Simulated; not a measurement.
# Cd2P: the cost of one run

Method: DFT PBE, scalar-relativistic, plane waves, PAW.

### Step 1. The system as given

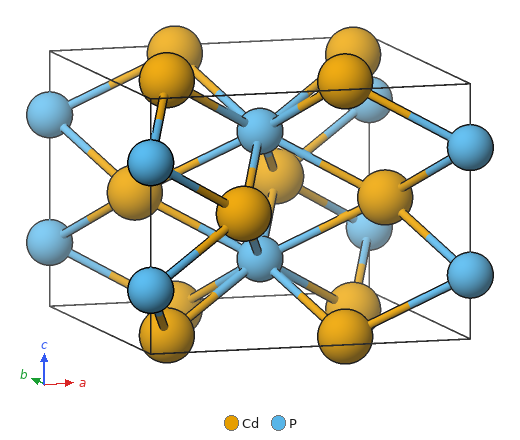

Start, viewed slightly off an axis; cadmium amber, phosphorus blue. Atoms on the faces are drawn again on the opposite ones. The cell drawn here is the conventional one.

Structure file:

```xyz
6
Lattice="-3.5326 3.5326 2.7196 3.5326 -3.5326 2.7196 3.5326 3.5326 -2.7196" Properties=species:S:1:pos:R:3 pbc="T T T"
Cd    4.6524    1.1198    0.0000
Cd    2.4128    1.1198    2.7196
Cd   -1.1198    2.4128    2.7196
Cd    1.1198    2.4128    0.0000
P     0.0000    0.0000    4.0794
P     0.0000    0.0000    1.3598
```

This is candidate A: Th2Ag type (I4/mcm, No. 140).

(A quick probe on a coarse mesh, which set the mesh and smearing, is not shown.)

### Step 3. The relaxation (candidate A)

Contents of input.yaml:

```yaml
crystal:
  lattice:
    - [-3.5326042364, 3.5326042364, 2.7196073188]
    - [3.5326042364, -3.5326042364, 2.7196073188]
    - [3.5326042364, 3.5326042364, -2.7196073188]
  atoms:
    - { symbol: Cd, position: [0.1585, 0.6585, 0.817] }
    - { symbol: Cd, position: [0.6585, 0.8415, 0.5] }
    - { symbol: Cd, position: [0.8415, 0.3415, 0.183] }
    - { symbol: Cd, position: [0.3415, 0.1585, 0.5] }
    - { symbol: P, position: [0.75, 0.75, 0.0] }
    - { symbol: P, position: [0.25, 0.25, 0.0] }
basis:
  ecutwfc: 420
kpoints:
  mp_grid: { grid: [10, 10, 10] }
hamiltonian:
  xc: pbe
scf:
  occupations: { method: gaussian, width: 0.1 }
output:
  forces: true
  stress: true
  eigenvalues: true
relax:
  adjacent_minimum: "off"
  f_tol: 0.01
  max_steps: 80
  cell: { stress_tol: 0.05 }
```

Command:

```
dft run input.yaml --threads 1 --pin off --max-ram 2560MiB --backend cpu --events-out ev --progress --plain --runs-dir out
```

What time and memory should one allow on 1 thread of INTEL XEON PLATINUM 8581C at 2.30GHz (Emerald Rapids), shared host?

About 1.9 min, with a peak of 0.78 GiB.
